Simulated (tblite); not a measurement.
C8H11AlS: frequency calculation

- system: C8H11AlS, SMILES c1cs[c]([Al]2[CH2]CC[CH2]2)c1
- method: GFN2-xTB harmonic vibrations, gas phase (tblite 0.8.0)

It belongs to a series of runs on one base structure; here: H on Al replaced by 2-thienyl.

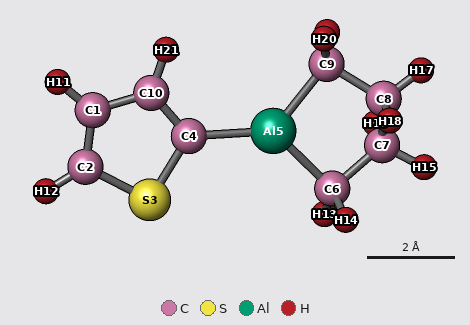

*The structure (ball-and-stick view, seen at a tilt; atoms are numbered from 1 in the order of the input). Sticks mark near contacts.*

Bond lengths as drawn: Al–C 1.96 to 2.00 Å, C–C 1.36 to 1.54 Å, C–H 1.07 to 1.10 Å and C–S 1.72 to 1.75 Å.

## Input
```
{"job": {"kind": "ir", "xc": "GFN2-xTB", "basis": "xTB"}, "charge": 0, "multiplicity": 1}
C      4.006555     0.524426     0.082189
C      4.171432    -0.677584    -0.530425
S      2.673984    -1.449207    -0.856223
C      1.771524    -0.126378    -0.152613
Al    -0.189680    -0.112022    -0.046792
C     -1.570423    -1.442105    -0.599945
C     -2.756003    -0.813436     0.163952
C     -2.720361     0.720803     0.065842
C     -1.421847     1.280695     0.680891
C      2.648428     0.833850     0.294717
H      4.823185     1.163652     0.370015
H      5.086521    -1.160463    -0.812089
H     -1.455035    -2.493102    -0.315462
H     -1.798923    -1.448915    -1.673728
H     -3.714016    -1.181156    -0.214769
H     -2.690875    -1.088207     1.221001
H     -3.605788     1.138124     0.554723
H     -2.766348     0.996231    -0.992157
H     -1.515932     1.279999     1.774411
H     -1.294390     2.329340     0.395238
H      2.309071     1.742398     0.766956
```

The first line tells a small driver script what to run in tblite; the rest is the geometry in Å.

Hardware: 1 CPU thread, shared host.

Run as:
```bash
OMP_NUM_THREADS=1 python <driver script> task.json out
```

## The program's output
```
mode    cm-1     km/mol
  1      21.5      0.32
  2      25.9      0.29
  3      43.4      0.10
  4      98.3      1.10
  5     143.7     13.03
  6     192.2      5.05
  7     208.5      5.99
  8     258.5      0.19
  9     389.6     65.14
 10     410.1      0.29
 11     429.0     17.87
 12     505.0     59.91
 13     532.3      0.09
 14     586.0     54.14
 15     591.7      4.01
 16     651.1     64.51
 17     671.1    101.41
 18     724.4     26.91
 19     743.8     13.78
 20     809.0      3.45
 21     843.8     13.16
 22     848.0      0.19
 23     858.8      6.24
 24     878.9      1.32
 25     896.1      4.96
 26     929.6     86.33
 27     992.6      0.49
 28    1015.1      2.62
 29    1046.1     25.33
 30    1072.0      1.10
 31    1086.3      3.72
 32    1099.5      0.75
 33    1140.0      2.28
 34    1166.9     11.36
 35    1187.0      0.48
 36    1245.0      0.36
 37    1252.2      1.33
 38    1311.9      7.99
 39    1330.5      1.00
 40    1332.7      3.21
 41    1410.2     31.91
 42    1452.1      1.33
 43    1460.9      1.82
 44    1487.7      0.04
 45    1494.5      0.66
 46    1514.7     20.49
 47    2887.3      2.59
 48    2889.7     35.50
 49    2923.9      5.28
 50    2928.7     62.64
 51    2930.2     25.42
 52    2933.1     70.36
 53    2946.9     83.51
 54    2951.4    116.64
 55    3082.8     20.91
 56    3115.6     39.23
 57    3155.8     15.69
```

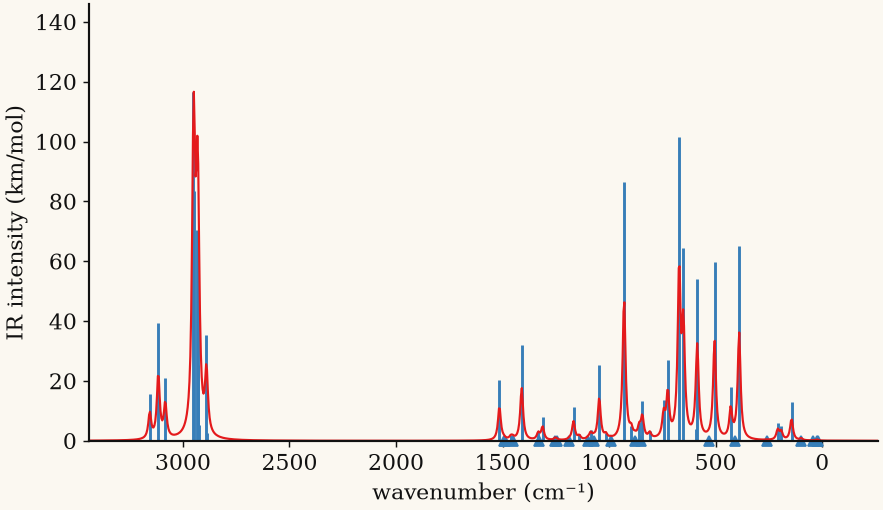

*Harmonic infrared spectrum, unscaled: sticks (degenerate modes added up, dark ones marked on the axis) with a Lorentzian envelope of 16 cm⁻¹ full width, scaled to the tallest stick.*

57 modes from 22 to 3156 cm⁻¹, none imaginary. The strongest line is at 2951 cm⁻¹ (117 km/mol).

## Results in brief

```csv
quantity,value
outcome,converged
total energy,−734.2374 eV
zero-point energy,101.6910 kcal/mol
wall time,2.1 s
peak memory,0.18 GiB
```

Hardware used: one thread of Arm Neoverse N1. The machine was shared with other jobs.
